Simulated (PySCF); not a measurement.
## Single-point calculation of Si4

- system: Si4 (silicon tetramer)
- method: SVWN5/aug-cc-pVDZ, RKS (PySCF 2.14.0)

The geometry comes from this level: GFN2-xTB.

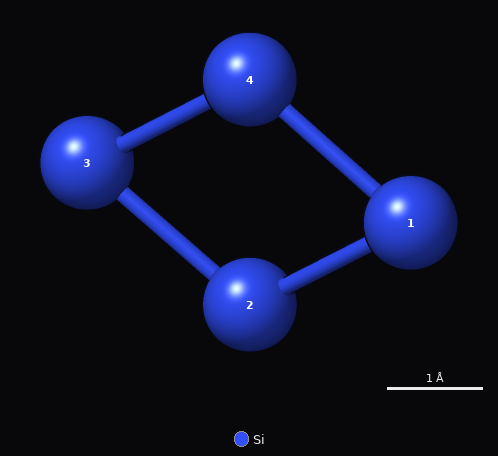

Fig. 1: The input geometry (ball-and-stick view, seen at a tilt; atoms are numbered from 1 in the order of the input). Bond lengths as drawn: Si–Si 2.29 Å.

Input file (input.py):
```python
from pyscf import gto, dft

mol = gto.Mole()
mol.atom = '''
Si     1.954204    -0.899774     2.881984
Si    -1.741118     0.835580     1.442541
Si    -1.937385     0.936246    -2.881379
Si     1.724299    -0.872033    -1.443146
'''
mol.max_memory = 1860
mol.unit = 'bohr'
mol.spin = 0
mol.basis = 'aug-cc-pvdz'
mol.verbose = 3
mol.build()

mf = dft.RKS(mol, xc='svwn')
mf.grids.level = 5
mf.conv_tol = 1e-10
mf.kernel()
if not mf.converged:
    mf = mf.newton().run(mf.mo_coeff, mf.mo_occ)

e_final = mf.e_tot
print(f'total energy: {e_final:.8f} hartree')
```

Hardware: 1 thread of Arm Neoverse V2, 24 GiB of memory available, shared host.

Run as:
```bash
OMP_NUM_THREADS=1 python input.py
```

Output:
```
converged SCF energy = -1153.31851091626
total energy: -1153.31851092 hartree
```

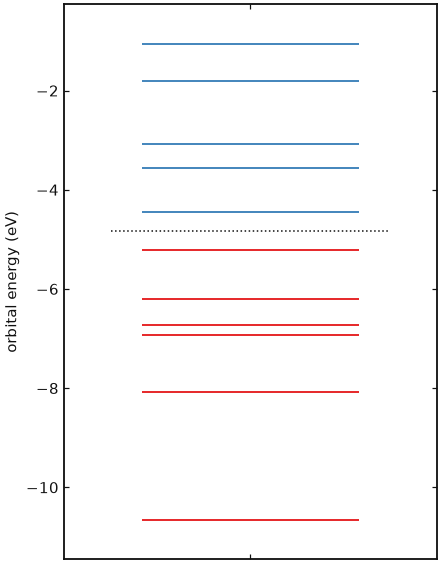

Fig. 2: Orbital energies near the frontier; the dotted line parts filled from empty levels, and levels within 0.02 eV of each other stand side by side. Highest filled −5.21 eV, lowest empty −4.45 eV, 0.76 eV apart.

Key numbers:

```json
{"quantity": "outcome", "value": "converged"}
{"quantity": "total energy", "value": "−1153.318511 hartree"}
{"quantity": "basis functions", "value": "108"}
{"quantity": "HOMO", "value": "−5.21 eV"}
{"quantity": "LUMO", "value": "−4.45 eV"}
{"quantity": "dipole moment", "value": "0.06 D"}
{"quantity": "wall time", "value": "11 s"}
{"quantity": "peak memory", "value": "0.37 GiB"}
```
